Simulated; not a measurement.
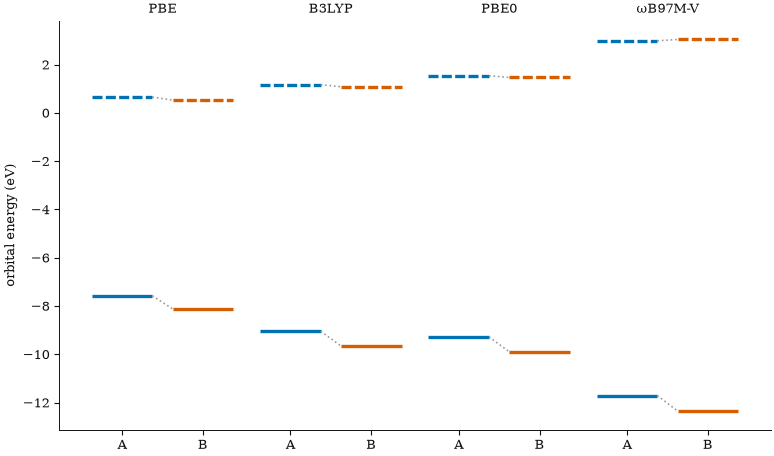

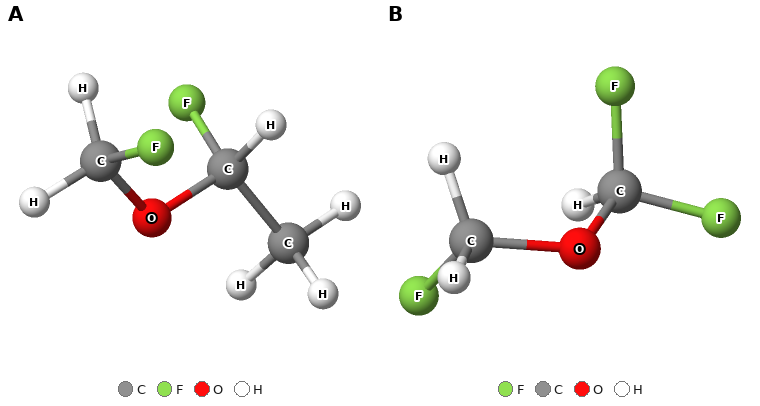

One change: A, C₃H₆F₂O (SMILES C[C@@H](F)OCF), becomes B, C₂H₃F₃O (SMILES FCOC(F)F). CH₃ on C is replaced by F. HOMO (solid) and LUMO (dashed) computed in def2-TZVPP at PBE0-D4/def2-TZVP geometries, both minima by their frequencies, gas phase. Empty levels above zero depend strongly on the basis.

Question: What does the change do to HOMO and LUMO?

Answer: PBE: the HOMO falls by 0.55 eV, the LUMO falls by 0.13 eV, and the separation goes from 8.23 to 8.65 eV. B3LYP: the HOMO falls by 0.61 eV, the LUMO falls by 0.09 eV, and the separation goes from 10.22 to 10.74 eV. PBE0: the HOMO falls by 0.62 eV, the LUMO falls by 0.07 eV, and the separation goes from 10.82 to 11.36 eV. ωB97M-V: the HOMO falls by 0.64 eV, the LUMO rises by 0.06 eV, and the separation goes from 14.70 to 15.39 eV.

Question: Do the functionals agree on the effect?

Answer: Not on every direction; the HOMO shift lies between −0.64 and −0.55 eV and the LUMO shift between −0.13 and 0.06 eV, while the separations themselves differ by up to 6.7 eV between functionals.

Caveats: one conformer of each flexible molecule.
